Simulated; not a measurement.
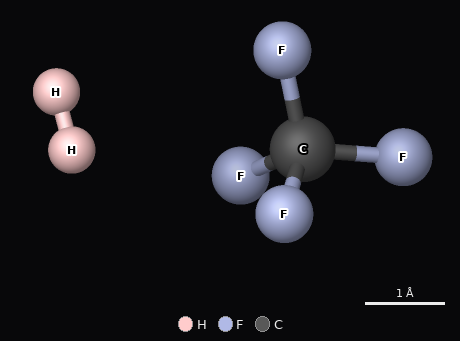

CH₂F₄, before the relaxation. The picture is a ball-and-stick view, seen at a tilt.

Method: RKS PBE0-D4/def2-TZVP.

Input file:
```yaml
crystal:
  periodic: [false, false, false]
  atoms:
    - {symbol: H, position_ang: [0.322208, -0.065153, -2.520192]}
    - {symbol: H, position_ang: [-0.353517, -0.339650, -2.279008]}
    - {symbol: F, position_ang: [0.471095, -1.161957, 0.829530]}
    - {symbol: C, position_ang: [0.007041, 0.080793, 0.959427]}
    - {symbol: F, position_ang: [-0.083093, 0.388715, 2.253957]}
    - {symbol: F, position_ang: [0.837184, 0.932432, 0.357445]}
    - {symbol: F, position_ang: [-1.201019, 0.164719, 0.398841]}
basis:
  gaussian: {orbitals: def2-TZVP}
hamiltonian: {xc: pbe0, dispersion: d4}
relax: {f_tol: 0.005, max_steps: 200}
```

Command:
```bash
dft run in.yaml --threads 4 --pin off --events-out ev --progress --plain --max-ram 9574MiB
```

What does the optimiser find from here?

Answer. The energy falls by 0.040 eV in 14 accepted moves (17 points after the start). Largest force component: 0.85 eV/Å at the start, 0.0011 eV/Å at the end. The line search rejected the trial steps at points 5, 7, 8 of the run, counted from 0. The forces were under the threshold at step 6 (counted from 0), but the run went on from there. The largest move after the best rigid fit is that of H2, 0.23 Å. By element the largest moves are H 0.23 Å, F 0.16 Å, C 0.06 Å. Among the contacts that change: H1–H2 0.768 → 0.746 Å, C4–F5 1.334 → 1.318 Å.

History of the run:

```
step  E − E(0), eV  largest force component, eV/Å      note
   0        0.0000                         0.8511          
   1       -0.0350                         0.3183          
   2       -0.0389                         0.0112          
   3       -0.0390                         0.0293          
   4       -0.0391                         0.0464          
   5        0.0301                         1.7661  rejected
   6       -0.0393                         0.0023          
   7       -0.0339                         0.5772  rejected
   8       -0.0392                         0.1524  rejected
   9       -0.0395                         0.0323          
  10       -0.0395                         0.0623          
  11       -0.0396                         0.0399          
  12       -0.0398                         0.0248          
  13       -0.0398                         0.0413          
  14       -0.0398                         0.0275          
  15       -0.0399                         0.0047          
  16       -0.0399                         0.0010          
  17       -0.0399                         0.0011
```

The structure at the end:

```xyz
7

H     0.3651   -0.1721   -2.5284
H    -0.3456   -0.3983   -2.5044
F     0.4458   -1.0939    0.7315
C    -0.0039    0.1139    1.0062
F    -0.0222    0.2890    2.3126
F     0.7856    1.0133    0.4541
F    -1.2249    0.2479    0.5285
```

After the run, drawn alike:

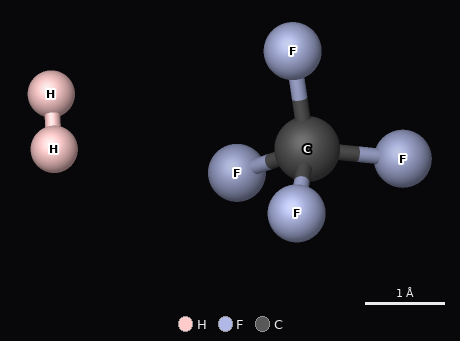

Limits of the set-up: the start holds two separate molecules, 2.9 Å apart at their closest, whose relative position is a soft coordinate.

Run time: the PBE0-D4/def2-TZVP relaxation behind this (7 atoms in its input) took 12 s of wall time on 4 threads of AMD EPYC 9R45. The host was shared, and the program was a development build.
